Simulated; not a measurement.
# C on Ca(110): change of the work function

Wanted: Δφ(θ) for C/Ca(110), starting from the longbridge site.

Calculated with an electronic-structure code; plane-wave DFT, PBE, built-in PAW, in the first sound run; inputs show where later runs differ.

### Step 1. The starting structure

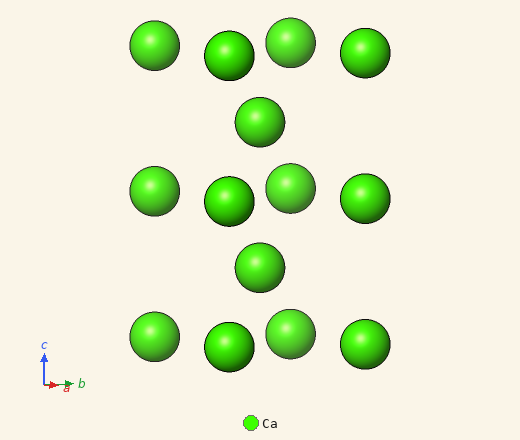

The starting structure, seen from the side, with the c axis up (calcium green). Some periodic images of atoms are drawn too.

The cell holds 5 atoms: 5 Ca. Its edges and angles: a = 5.580 Å, b = 3.946 Å, c = 25.891 Å, α = 90.0°, β = 90.0°, γ = 90.0°. Vacuum lies along c.

### Step 2. The clean slab

The bare slab comes first, as the zero from which every change is counted. The two lowest layers are held at bulk places and the upper ones relax. The dipole correction removes the false field that a one-sided slab makes across the periodic vacuum, so each face gets a flat vacuum level of its own.

File input.yaml:

```yaml
crystal:
  lattice:
    - [5.58, 0.0, 0.0]
    - [0.0, 3.945655839, 0.0]
    - [0.0, 0.0, 25.891311678]
  atoms:
    - { symbol: Ca, position: [0.0, 0.0, 0.3476069545] }
    - { symbol: Ca, position: [0.5, 0.5, 0.4238034772] }
    - { symbol: Ca, position: [0.0, 0.0, 0.5] }
    - { symbol: Ca, position: [0.5, 0.5, 0.5761965228] }
    - { symbol: Ca, position: [0.0, 0.0, 0.6523930455] }
kpoints:
  mp_grid: { grid: [6, 8, 1] }
hamiltonian:
  xc: pbe
scf:
  occupations: { method: fermi_dirac, width: 0.1 }
  convergence: { dr2_threshold: 1.0e-08 }
efield:
  axis: 3
  dipole_correction: true
  ramp_position: 0.97
  ramp_width: 0.06
relax:
  f_tol: 0.02
  max_steps: 60
  constraints: [{ sites: [0, 1] }]
output:
  write_potential: true
  write_density: true
  volumetric_format: npy
```

The run is started by

```console
$ dft run input.yaml --threads 4 --pin off --max-ram 12288MiB --backend cpu --events-out ev --progress --plain --runs-dir out
```

Numbers of over 12 decimals in the logs are rounded to 6 here.

Output:

```text
Engine: dft, aarch64-unknown-linux-gnu
Pseudopotentials: kind: paw
Pseudopotential: Ca, paw, valence charge 10, recommended cutoff 420 eV (normal), Ca.paw
Functional definition: PBE
  parameter kappa = 0.804
  parameter beta = 0.066725
  exchange = pbe_x(kappa = kappa, mu = beta*pi^2/3)
  correlation = pbe_c(beta = beta)
Crystal: 5 atoms, lattice volume = 570.043 Å³
Basis set: ecut = 420 eV, 11193 PW (Γ), exchange–correlation on 80×54×360 points (8 copies of the dense FFT grid, shifted against one another)
Bands: 30, of which v1, the nominal top of the filled ones, is band 25 counted from 1 (24 counted from 0)
Symmetry: 4 space group operations
k-points: 20 of 48
Non-local potential: Ca, projectors of the file, l = 0: 3, l = 1: 2, l = 2: 2
PAW form: soft (Blöchl's): semilocal exchange-correlation on the pseudo side does not see the compensation charge
PAW one-centre angular grid: Ca, 110 points (default); XC on 64 Gauss nodes
Initial density: superposition of atomic densities (neutral atoms: chi_scale 0, normalization atom), corrected by the library's trained network
Initial wavefunctions: pseudopotential atomic-orbital guess
Functional: x = pbe(κ = 0.804, μ = 0.219515), c = pbe(β = 0.066725)
SCF iter   1: F=—  HF=-9082.945753 eV  |F-HF|=—  |Δ(HF+E_count)|=         —  Δρ=1.44e-3  dr2=3.35e-1  ethr=1.77e-3  p=-0.000 e·Å  D=-3.35e-15 V/Å  ΔV_dip=0.00 eV  dr2_dipole=1.39e-9  V_vac-E_F(+/−)=2.55/2.55 eV  ⟨swp⟩=14.2  Hψ=8398  notcnv=0
efield: sawtooth ramp at fractional position 0.9700 (set: `efield.ramp_position`, or a place that a band, a saddle search or an elastic batch's reference lends), width 0.0600; the density the first Hamiltonian is built on has a dipole p = -0.000 e·Å; the dipole correction subtracts the counter field D = -3.35e-15 V/Å, which shifts the + side's vacuum level by +0.00 eV against the − side's; the planar-averaged density in the ramp window peaks in size at 8.7e-6 e/Å³
automatic band count: the SCF goes on with 35 bands, as 30 were too few: the levels above may hold too much charge
preconditioner: auto → LDOS  [metal: Δε(μ)=0.015 eV  Ē_g=2.183 eV  σ=0.100 eV  W_gap=0.04  n_scr=50 (ndim 8)  ℏωp=4.9 eV  f_vac=0.526  D(μ)=7.09/eV (n_scr^D=30)  β→1.0]
SCF iter   2: F=—  HF=-9082.928914 eV  |F-HF|=—  |Δ(HF+E_count)|=   1.68e-2  Δρ=6.44e-4  dr2=4.91e-3  ethr=6.71e-4  p=-0.000 e·Å  D=-4.21e-7 V/Å  ΔV_dip=0.00 eV  dr2_dipole=2.28e-10  V_vac-E_F(+/−)=2.77/2.77 eV  ⟨swp⟩=2.6  Hψ=931  notcnv=0
SCF iter   3: F=—  HF=-9082.929913 eV  |F-HF|=—  |Δ(HF+E_count)|=   9.99e-4  Δρ=4.50e-4  dr2=3.73e-3  ethr=9.82e-6  p=-0.000 e·Å  D=-6.53e-7 V/Å  ΔV_dip=0.00 eV  dr2_dipole=3.50e-10  V_vac-E_F(+/−)=2.78/2.78 eV  ⟨swp⟩=2.1  Hψ=1139  notcnv=0
SCF iter   4: F=—  HF=-9082.929520 eV  |F-HF|=—  |Δ(HF+E_count)|=   3.94e-4  Δρ=8.23e-5  dr2=7.04e-4  ethr=7.47e-6  p=-0.000 e·Å  D=-3.68e-8 V/Å  ΔV_dip=0.00 eV  dr2_dipole=1.68e-12  V_vac-E_F(+/−)=2.80/2.80 eV  ⟨swp⟩=2.0  Hψ=885  notcnv=0
SCF iter   5: F=—  HF=-9082.929533 eV  |F-HF|=—  |Δ(HF+E_count)|=   1.33e-5  Δρ=2.80e-5  dr2=2.55e-5  ethr=1.41e-6  p=-0.000 e·Å  D=-1.19e-8 V/Å  ΔV_dip=0.00 eV  dr2_dipole=7.40e-13  V_vac-E_F(+/−)=2.82/2.82 eV  ⟨swp⟩=1.9  Hψ=737  notcnv=0
SCF iter   6: F=—  HF=-9082.929545 eV  |F-HF|=—  |Δ(HF+E_count)|=   1.21e-5  Δρ=9.64e-6  dr2=1.16e-6  ethr=5.09e-8  p=0.000 e·Å  D=2.70e-8 V/Å  ΔV_dip=-0.00 eV  dr2_dipole=8.15e-12  V_vac-E_F(+/−)=2.82/2.82 eV  ⟨swp⟩=2.3  Hψ=907  notcnv=0
SCF iter   7: F=—  HF=-9082.929577 eV  |F-HF|=—  |Δ(HF+E_count)|=   3.21e-5  Δρ=5.03e-6  dr2=1.56e-7  ethr=2.32e-9  p=-0.000 e·Å  D=-2.57e-8 V/Å  ΔV_dip=0.00 eV  dr2_dipole=8.50e-13  V_vac-E_F(+/−)=2.82/2.82 eV  ⟨swp⟩=2.5  Hψ=1096  notcnv=0
SCF iter   8: F=—  HF=-9082.929577 eV  |F-HF|=—  |Δ(HF+E_count)|=   6.73e-9  Δρ=1.12e-6  dr2=1.78e-8  ethr=3.12e-10  p=-0.000 e·Å  D=-2.70e-9 V/Å  ΔV_dip=0.00 eV  dr2_dipole=4.01e-15  V_vac-E_F(+/−)=2.82/2.82 eV  ⟨swp⟩=2.1  Hψ=1176  notcnv=0
SCF iter   9: F=-9082.929577 eV  HF=-9082.929577 eV  |F-HF|=2.11e-10  |Δ(HF+E_count)|=   5.59e-9  Δρ=3.75e-7  dr2=1.76e-9  ethr=2.00e-11  p=-0.000 e·Å  D=-2.14e-9 V/Å  ΔV_dip=0.00 eV  dr2_dipole=6.39e-15  V_vac-E_F(+/−)=2.82/2.82 eV  ⟨swp⟩=10.3  Hψ=4435  notcnv=0
SCF 1 converged in 9 iterations: F = -9082.929577 eV  dr2 = 1.76e-9
  greatest PAW one-centre occupation: 0.996 electrons in one spin orbital (limit 2), on the Ca atom at site 4 (counted from 0), in its partial waves of l = 0
relax step   1: F+E_penalty+E_count = -9082.92957732 eV  Δ(F+E_penalty+E_count) = +0.000e0 eV  max|allowed force component| = 1.173e-1 eV/Å  Δτ_max = 0.0000 Å  (9 SCF iters, accepted)
Bands: 35, of which v1, the nominal top of the filled ones, is band 25 counted from 1 (24 counted from 0)
Initial density: handed on by an earlier stage of this run
Initial wavefunctions: those handed on with the density
iter 1 solved again at ethr=3.81e-4 eV; its pass at ethr=3.10e-3 eV (dr2=1.91e-1 eV) is discarded
SCF iter   1: F=—  HF=-9082.941491 eV  |F-HF|=—  |Δ(HF+E_count)|=         —  Δρ=8.65e-4  dr2=5.77e-2  ethr=3.81e-4  p=0.000 e·Å  D=6.10e-10 V/Å  ΔV_dip=-0.00 eV  dr2_dipole=1.03e-2  V_vac-E_F(+/−)=2.84/2.84 eV  ⟨swp⟩=1.0  Hψ=2761  notcnv=0
efield: sawtooth ramp at fractional position 0.9700 (set: `efield.ramp_position`, or a place that a band, a saddle search or an elastic batch's reference lends), width 0.0600; the density the first Hamiltonian is built on has a dipole p = 0.000 e·Å; the dipole correction subtracts the counter field D = 6.10e-10 V/Å, which shifts the + side's vacuum level by -0.00 eV against the − side's; the planar-averaged density in the ramp window peaks in size at 4.4e-7 e/Å³
eigensolver tolerance schedule: the retry pair's looser diagonalisation over-reported the residual by 2.31 of it (diagonalisation noise at 0.48 of the residual, at the tolerance the schedule requests for it); recorded, not acted on — ethr = c·dr2/N_el stays at c = 1.0e-1
preconditioner: auto → LDOS  [metal: Δε(μ)=0.023 eV  Ē_g=2.211 eV  σ=0.100 eV  W_gap=0.06  n_scr=50 (ndim 8)  ℏωp=4.9 eV  f_vac=0.527  D(μ)=7.11/eV (n_scr^D=30)  β→1.0]
SCF iter   2: F=—  HF=-9082.938960 eV  |F-HF|=—  |Δ(HF+E_count)|=   2.53e-3  Δρ=3.56e-4  dr2=2.57e-3  ethr=1.15e-4  p=0.004 e·Å  D=1.42e-3 V/Å  ΔV_dip=-0.04 eV  dr2_dipole=4.25e-4  V_vac-E_F(+/−)=2.79/2.82 eV  ⟨swp⟩=1.4  Hψ=719  notcnv=0
SCF iter   3: F=—  HF=-9082.938795 eV  |F-HF|=—  |Δ(HF+E_count)|=   1.66e-4  Δρ=1.77e-4  dr2=5.03e-4  ethr=5.13e-6  p=0.002 e·Å  D=5.07e-4 V/Å  ΔV_dip=-0.01 eV  dr2_dipole=1.27e-5  V_vac-E_F(+/−)=2.81/2.82 eV  ⟨swp⟩=2.0  Hψ=1081  notcnv=0
SCF iter   4: F=—  HF=-9082.938773 eV  |F-HF|=—  |Δ(HF+E_count)|=   2.19e-5  Δρ=5.85e-5  dr2=4.92e-5  ethr=1.01e-6  p=0.001 e·Å  D=2.69e-4 V/Å  ΔV_dip=-0.01 eV  dr2_dipole=1.29e-11  V_vac-E_F(+/−)=2.82/2.82 eV  ⟨swp⟩=2.0  Hψ=1076  notcnv=0
SCF iter   5: F=—  HF=-9082.938771 eV  |F-HF|=—  |Δ(HF+E_count)|=   1.42e-6  Δρ=1.44e-5  dr2=2.68e-6  ethr=9.83e-8  p=0.000 e·Å  D=1.29e-5 V/Å  ΔV_dip=-0.00 eV  dr2_dipole=1.17e-7  V_vac-E_F(+/−)=2.82/2.82 eV  ⟨swp⟩=2.1  Hψ=1180  notcnv=0
SCF iter   6: F=—  HF=-9082.938811 eV  |F-HF|=—  |Δ(HF+E_count)|=   3.92e-5  Δρ=4.02e-6  dr2=2.70e-7  ethr=5.36e-9  p=-0.000 e·Å  D=-5.62e-5 V/Å  ΔV_dip=0.00 eV  dr2_dipole=2.25e-8  V_vac-E_F(+/−)=2.83/2.82 eV  ⟨swp⟩=2.2  Hψ=1246  notcnv=0
SCF iter   7: F=—  HF=-9082.938811 eV  |F-HF|=—  |Δ(HF+E_count)|=   1.38e-7  Δρ=2.65e-6  dr2=4.66e-8  ethr=5.39e-10  p=-0.000 e·Å  D=-7.43e-5 V/Å  ΔV_dip=0.00 eV  dr2_dipole=9.88e-10  V_vac-E_F(+/−)=2.83/2.82 eV  ⟨swp⟩=2.0  Hψ=1158  notcnv=0
SCF iter   8: F=-9082.938811 eV  HF=-9082.938811 eV  |F-HF|=4.23e-9  |Δ(HF+E_count)|=   1.09e-8  Δρ=5.84e-7  dr2=3.00e-9  ethr=2.00e-11  p=-0.000 e·Å  D=-7.72e-5 V/Å  ΔV_dip=0.00 eV  dr2_dipole=5.85e-11  V_vac-E_F(+/−)=2.83/2.82 eV  ⟨swp⟩=10.3  Hψ=4476  notcnv=0
SCF 2 converged in 8 iterations: F = -9082.938811 eV  dr2 = 3.00e-9
relax step   2: F+E_penalty+E_count = -9082.93881064 eV  Δ(F+E_penalty+E_count) = -9.233e-3 eV  max|allowed force component| = 7.194e-2 eV/Å  Δτ_max = 0.0935 Å  (8 SCF iters, accepted)
SCF iter   1: F=—  HF=-9082.942941 eV  |F-HF|=—  |Δ(HF+E_count)|=         —  Δρ=1.10e-3  dr2=1.17e-1  ethr=1.82e-3  p=-0.000 e·Å  D=-7.72e-5 V/Å  ΔV_dip=0.00 eV  dr2_dipole=3.16e-2  V_vac-E_F(+/−)=2.84/2.84 eV  ⟨swp⟩=5.8  Hψ=2176  notcnv=0
efield: sawtooth ramp at fractional position 0.9700 (set: `efield.ramp_position`, or a place that a band, a saddle search or an elastic batch's reference lends), width 0.0600; the density the first Hamiltonian is built on has a dipole p = -0.000 e·Å; the dipole correction subtracts the counter field D = -7.72e-5 V/Å, which shifts the + side's vacuum level by +0.00 eV against the − side's; the planar-averaged density in the ramp window peaks in size at 4.0e-7 e/Å³
preconditioner: auto → LDOS  [metal: Δε(μ)=0.006 eV  Ē_g=2.233 eV  σ=0.100 eV  W_gap=0.01  n_scr=50 (ndim 8)  ℏωp=4.9 eV  f_vac=0.532  D(μ)=7.09/eV (n_scr^D=30)  β→1.0]
SCF iter   2: F=—  HF=-9082.943705 eV  |F-HF|=—  |Δ(HF+E_count)|=   7.64e-4  Δρ=5.52e-4  dr2=2.88e-2  ethr=2.34e-4  p=0.003 e·Å  D=8.38e-4 V/Å  ΔV_dip=-0.02 eV  dr2_dipole=1.12e-2  V_vac-E_F(+/−)=2.81/2.83 eV  ⟨swp⟩=1.4  Hψ=874  notcnv=0
SCF iter   3: F=—  HF=-9082.942840 eV  |F-HF|=—  |Δ(HF+E_count)|=   8.65e-4  Δρ=1.97e-4  dr2=2.04e-3  ethr=5.76e-5  p=0.000 e·Å  D=9.93e-5 V/Å  ΔV_dip=-0.00 eV  dr2_dipole=4.09e-4  V_vac-E_F(+/−)=2.83/2.83 eV  ⟨swp⟩=1.0  Hψ=700  notcnv=0
SCF iter   4: F=—  HF=-9082.942908 eV  |F-HF|=—  |Δ(HF+E_count)|=   6.82e-5  Δρ=1.67e-4  dr2=2.12e-4  ethr=4.08e-6  p=-0.000 e·Å  D=-7.83e-5 V/Å  ΔV_dip=0.00 eV  dr2_dipole=1.20e-7  V_vac-E_F(+/−)=2.82/2.82 eV  ⟨swp⟩=2.5  Hψ=1071  notcnv=0
SCF iter   5: F=—  HF=-9082.942847 eV  |F-HF|=—  |Δ(HF+E_count)|=   6.07e-5  Δρ=3.30e-5  dr2=6.01e-5  ethr=4.24e-7  p=-0.001 e·Å  D=-1.91e-4 V/Å  ΔV_dip=0.00 eV  dr2_dipole=1.80e-5  V_vac-E_F(+/−)=2.83/2.82 eV  ⟨swp⟩=2.0  Hψ=1035  notcnv=0
SCF iter   6: F=—  HF=-9082.942848 eV  |F-HF|=—  |Δ(HF+E_count)|=   3.11e-7  Δρ=1.30e-5  dr2=6.11e-6  ethr=1.20e-7  p=-0.001 e·Å  D=-2.51e-4 V/Å  ΔV_dip=0.01 eV  dr2_dipole=1.70e-6  V_vac-E_F(+/−)=2.83/2.82 eV  ⟨swp⟩=1.7  Hψ=715  notcnv=0
SCF iter   7: F=—  HF=-9082.942874 eV  |F-HF|=—  |Δ(HF+E_count)|=   2.68e-5  Δρ=3.32e-6  dr2=3.20e-7  ethr=1.22e-8  p=-0.001 e·Å  D=-2.73e-4 V/Å  ΔV_dip=0.01 eV  dr2_dipole=8.49e-8  V_vac-E_F(+/−)=2.83/2.82 eV  ⟨swp⟩=2.0  Hψ=853  notcnv=0
SCF iter   8: F=—  HF=-9082.942875 eV  |F-HF|=—  |Δ(HF+E_count)|=   8.50e-9  Δρ=1.78e-6  dr2=3.07e-8  ethr=6.39e-10  p=-0.001 e·Å  D=-2.79e-4 V/Å  ΔV_dip=0.01 eV  dr2_dipole=5.83e-9  V_vac-E_F(+/−)=2.83/2.82 eV  ⟨swp⟩=2.0  Hψ=1033  notcnv=0
SCF iter   9: F=-9082.942875 eV  HF=-9082.942875 eV  |F-HF|=1.11e-9  |Δ(HF+E_count)|=   2.19e-9  Δρ=4.11e-7  dr2=2.95e-9  ethr=2.00e-11  p=-0.001 e·Å  D=-2.78e-4 V/Å  ΔV_dip=0.01 eV  dr2_dipole=6.65e-10  V_vac-E_F(+/−)=2.83/2.82 eV  ⟨swp⟩=9.9  Hψ=4441  notcnv=0
SCF 3 converged in 9 iterations: F = -9082.942875 eV  dr2 = 2.95e-9
relax step   3: F+E_penalty+E_count = -9082.94287451 eV  Δ(F+E_penalty+E_count) = -4.064e-3 eV  max|allowed force component| = 7.870e-3 eV/Å  Δτ_max = 0.1251 Å  (9 SCF iters, accepted)
NSCF: frozen V_eff on 20 k-points
the band table was solved once a step of the walk had ended and its energy, with any forces and stress, was formed, with the checks that follow a solve (3835 applications of the Hamiltonian). They found nothing against the state; the energy, forces and stress were not computed again (output.eigenvalues in the input reference)
SCF converged after 9 iterations
Free energy (F): -9082.942875 eV
Harris-Foulkes:  -9082.942875 eV  (|F-HF|=1.11e-9)
Internal energy: -9082.713903 eV  (E = F + TS)
E sigma→0 (E₀):  -9082.828389 eV
Entropy (-TS):   -0.228971 eV (-45.794 meV/atom)
Fermi energy:    0.157371 eV
Dipole field:    D = -0.000258 V/Å  (p = -0.000812 e·Å, saw-weighted, corrected)
Work function:   Φ+ = 2.8308 eV   Φ− = 2.8241 eV
Levels:          The Fermi level and band energies are counted from a zero that moves with the ramp; work functions are not
--- Per-component energies (eV) ---
  E_band       = -1128.053395
  E_kinetic    = 1374.128374
  E_local      = -22117.673132  (includes V_loc(G=0)·N_el)
  E_nonlocal   = 318.292164
  E_hartree    = 10231.565209
  E_xc         = -677.057888
  E_vxc        = -843.691989  (∫ρ·V_xc dr)
  E_paw        = -4291.068654  (= ΣΔE_a)
  E_vpaw       = -322.234847  (= ΣTr[D̂ρ^β])
  E_aug_tail   = -0.000030  (compensation charges beyond the density's cutoff)
  E_efield     = 0.000000  (sawtooth field / dipole correction)
  E_vefield    = -0.001081  (∫n·V_field dr)
  E_ewald      = 6079.100054
  E_smearing   = -0.228971  (= −TS)
  E_closure    = -0.000000  (closes the sum)
  Σ components = -9082.942875   (vs F -9082.942875, Δ=0.00e0)
--- Forces (eV/Å), atoms counted from 1 ---
  atom   1  Ca     0.00000000     0.00000000     0.08068801
  atom   2  Ca     0.00000000     0.00000000    -0.08713774
  atom   3  Ca     0.00000000     0.00000000    -0.00400258
  atom   4  Ca     0.00000000     0.00000000     0.00257262
  atom   5  Ca     0.00000000     0.00000000     0.00786957
  max |Σ_I F_I| component: 1.01e-5 eV/Å
--- Band table (eV; the first three rows and the last of 20) ---
  k-point 0: bands = [... 21 lower, -2.7594, -1.5632, -0.3577, -0.0924, 0.4917, 0.4983, 0.8946, 0.9350, ... 6 higher]
  k-point 1: bands = [... 21 lower, -2.5940, -1.4105, -0.2359, 0.0251, 0.5605, 0.5662, 0.8564, 0.8912, ... 6 higher]
  k-point 2: bands = [... 21 lower, -2.1195, -0.9881, 0.0441, 0.2444, 0.6344, 0.6697, 0.7830, 0.8026, ... 6 higher]
  k-point 19: bands = [... 21 lower, -0.5275, -0.0663, -0.0013, 0.0744, 0.1058, 0.2670, 0.3973, 0.7676, ... 6 higher]
--- Relaxed structure (3 steps of the walk, 3 accepted, 0 SCFs on fresh bases) ---
  F+E_penalty+E_count = -9082.94287451 eV   max|allowed force component| = 7.870e-3 eV/Å
  atoms:
    - { symbol: Ca, position: [0.0, 0.0, 0.3476069545] }
    - { symbol: Ca, position: [0.5, 0.5, 0.423803] }
    - { symbol: Ca, position: [0.0, 0.0, 0.496849] }
    - { symbol: Ca, position: [0.5, 0.5, 0.571591] }
    - { symbol: Ca, position: [0.0, 0.0, 0.643953] }
```

It took 26 s on 4 threads of Arm Neoverse V2, shared host; peak memory 0.92 GiB.

Relaxation path:

```tsv
step	energy less that of the first step (eV)	largest force component (eV/Å)
1	0.0000	0.1173
2	-0.0092	0.0719
3	-0.0133	0.0079
```

The run keeps the 4 symmetry operations that it works with, so distortions that break them were not tested.

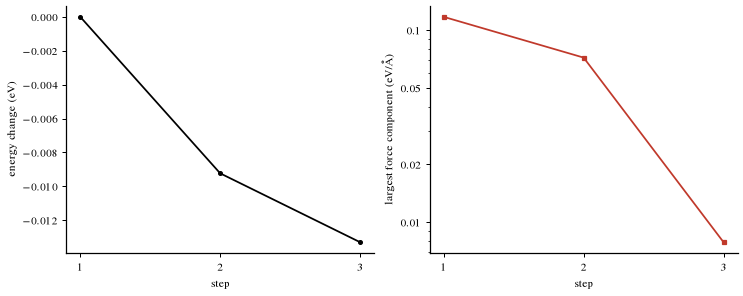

Energy and largest force along the relaxation.

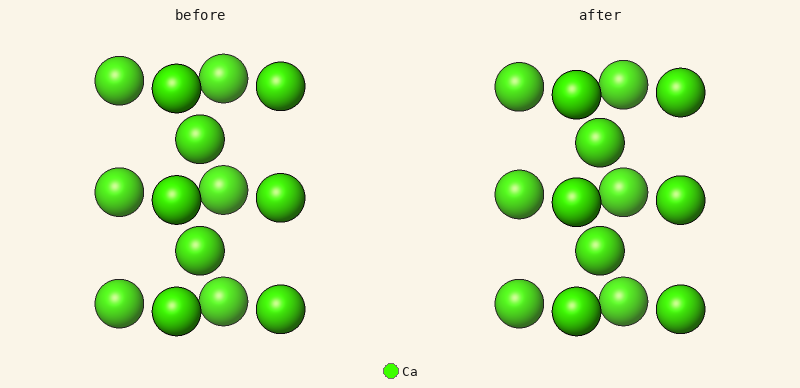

The structure before and after the relaxation, drawn at the same scale.

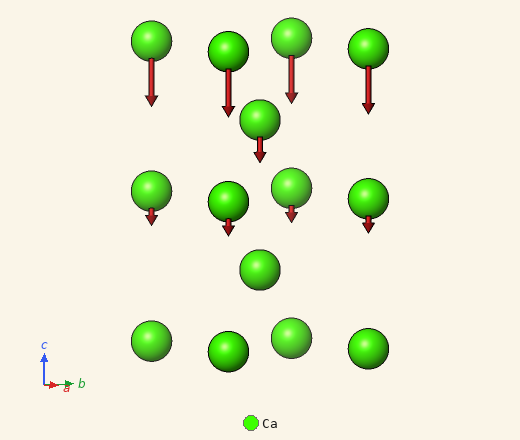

Displacements in the relaxation, exaggerated; the longest in the cell stands for 0.22 Å. Some periodic images of atoms are drawn too.

The atoms that moved most (Å):

```tsv
atom	dx	dy	dz	length
Ca5	0.000	0.000	-0.219	0.219
Ca4	0.000	0.000	-0.119	0.119
Ca3	0.000	0.000	-0.082	0.082
```

Numbers from this step:

```yaml
energy_at_zero_smearing: -9082.8284 eV
work_function_upper_face: 2.831 eV
dipole_along_the_normal: -8.12e-4 e·Å
```

Running mean over 1.973 Å of the planar mean; the ramp of the sawtooth is left out. Table of electron's electrostatic potential energy less the Fermi level by z:

```tsv
z (Å)	electron's electrostatic potential energy less the Fermi level (eV)
4	2.82
6	2.70
8	-0.381
10	-2.93
12	-3.08
14	-2.90
16	-3.29
18	0.795
20	2.76
22	2.83
```

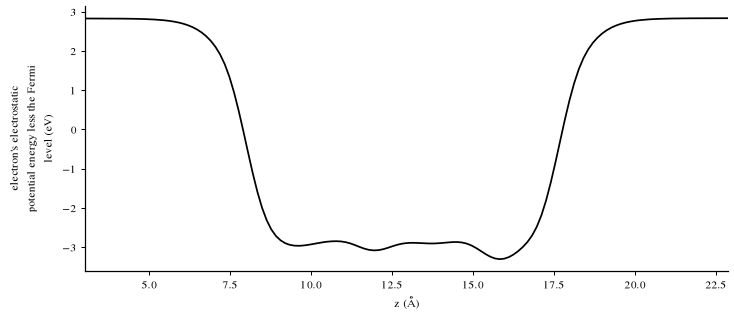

Electron's electrostatic potential energy less the Fermi level, plotted against z.

The relaxation took 3 steps and lowered the energy by 0.013 eV; the largest force on the free atoms ends at 0.0079 eV/Å.

The work function of the upper face is 2.83 eV.

(Continued in part 2 of 6.)

[Logs are printed without paths, hosts, clocks, repeated set-up lines and the standing remarks that a program may print on its own settings, such as how far it seeks lower states.]

[Hosts, paths, dates, database ids (printed as entryN), source tags and the programs' standing remarks are cut or masked in the printed files.]

[Maps of the electrostatic potential energy from the program leave out the sawtooth potential of an applied field or a dipole correction, so their vacuum need not be flat; planar profiles and work functions include it.]
